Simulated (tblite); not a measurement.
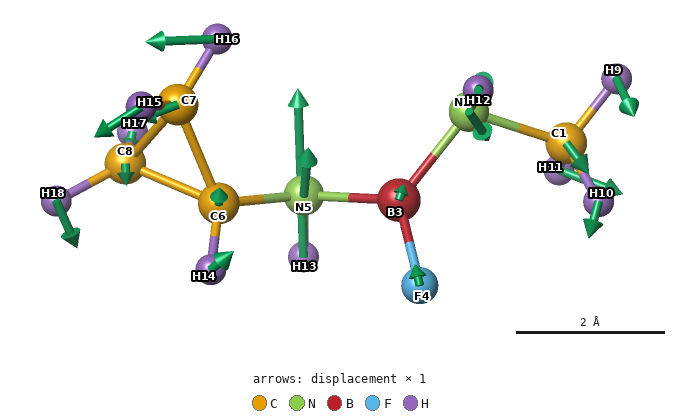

This is a relaxation of C4H10BFN2. The starting structure is drawn; green arrows show the displacements, at their true length. The two geometries are superimposed by the best rigid fit.

A ball-and-stick model, seen at a tilt.

The calculation used GFN2-xTB geometry optimisation, gas phase in tblite. 

Question: What did the optimiser do to the structure, and how much energy did it gain?

Answer: After 169 geometry steps the energy has fallen by 2.181 eV. The atom that moves furthest after the best rigid fit is H13 (2.37 Å). By element the largest moves are H 2.37 Å, N 0.86 Å, C 0.62 Å, F 0.30 Å, B 0.23 Å. Some distances before and after: N2–B3 1.528 → 1.403 Å, B3–N5 1.530 → 1.406 Å, B3–F4 1.431 → 1.349 Å, N2–H12 1.050 → 1.007 Å. Among the angles between lasting bonds that change: C1–N2–B3 109.3° → 126.1°, B3–N5–C6 109.6° → 126.0°, B3–N2–H12 106.5° → 120.4°. Cost: 1.6 s on 1 thread of Arm Neoverse N1, with other jobs on the host.
